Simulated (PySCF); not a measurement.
# C₂H₈ClSi₄ (doublet): what the fields show

Input file:

```
{"job": {"kind": "epr", "basis": "pcH-1"}, "charge": 0, "multiplicity": 2}
C      3.335828     0.317176    -0.877233
C      2.076976     0.521773    -0.746358
Si     0.851348    -0.581338     0.287947
Si    -0.999629    -1.173808    -1.079291
Si    -2.319410     0.439055     0.035501
Si    -0.553175     0.854043     1.555935
Cl    -0.983380     0.044899     3.404421
H      4.028173    -0.411355    -0.515936
H      1.572823     1.350644    -1.224275
H      1.695125    -1.609960     0.920120
H     -0.818111    -0.997470    -2.526638
H     -1.473707    -2.560980    -0.979998
H     -3.602225    -0.000031     0.596281
H     -2.687687     1.602270    -0.783912
H     -0.127364     2.213072     1.911523
```

Run with:

```sh
OMP_NUM_THREADS=1 python probes_run.py task.json out
```

Geometry: GFN2-xTB.

Theory: PySCF 2.14.0, density-fitted response routines, UKS B3LYP, pcH-1 on C Cl H Si, non-relativistic, mean-field spin-orbit, GIAO.

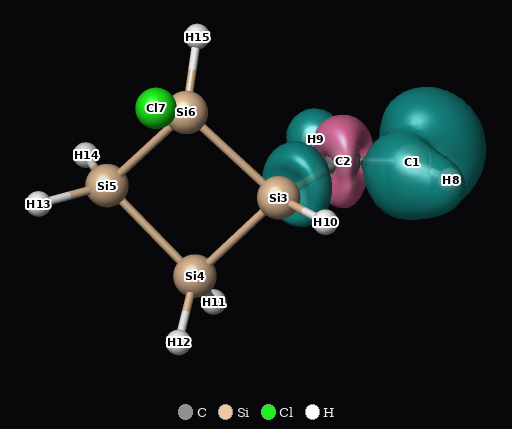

Figure 1. Isosurfaces of the spin density (α minus β) at +0.02 (teal) and −0.02 e/Å³ (pink), seen at a tilt.

**Describe the spin distribution.**

The unpaired spin (1 electron) lies mostly on C1 (about 0.7) and Si3 (about 0.1), in electrons by Hirshfeld's partition.

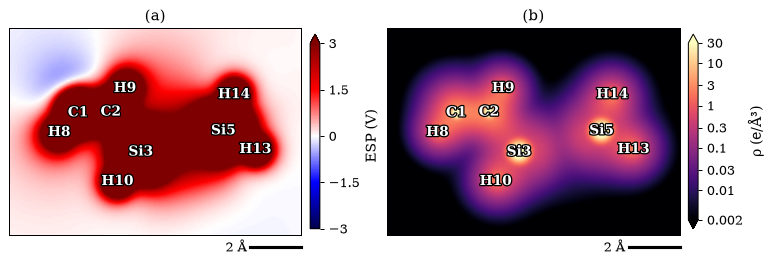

Figure 2. (a) electrostatic potential; (b) total electron density on the plane of atoms H13, Si5 and H14.

**Read the bonding off the picture.**

Atoms in the plane: C, Si and H. C–C (1.28 Å): the density is about 2.5 e/Å³ at the midpoint. C–Si (1.95 Å): the density is about 0.81 e/Å³ at the midpoint. C–H (1.07 Å): the density is about 2.1 e/Å³ at the midpoint. Si–H (1.47 Å): ρ is about 0.8 e/Å³ halfway. In this plane, outside the dense part of the molecule, the potential is most negative (−0.5 V) near C1.

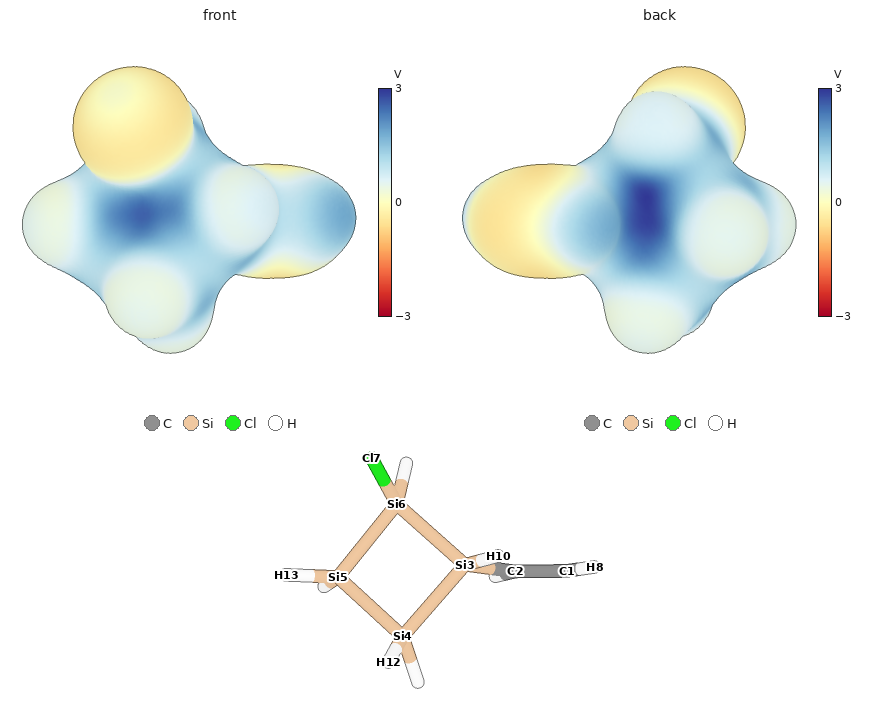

Figure 3. The molecular electrostatic potential painted on the density surface at 0.004 e/bohr³, seen from the front and from behind; red is negative and blue positive. The bare structure is drawn below in the same view.

**Where is the surface potential most negative and most positive?**

The most negative region (about −0.5 V, or −12 kcal/mol for a unit charge) lies over C1, C2 and Cl7, the most positive (about +2.8 V, or +65 kcal/mol for a unit charge) over Si3, Si4, Si5 and Si6.

Time and hardware: the PySCF run behind this (15 atoms in its input) took 2.5 min on one thread of Arm Neoverse V2, with a peak memory of 1.2 GiB. The host was shared, so the time is rough.
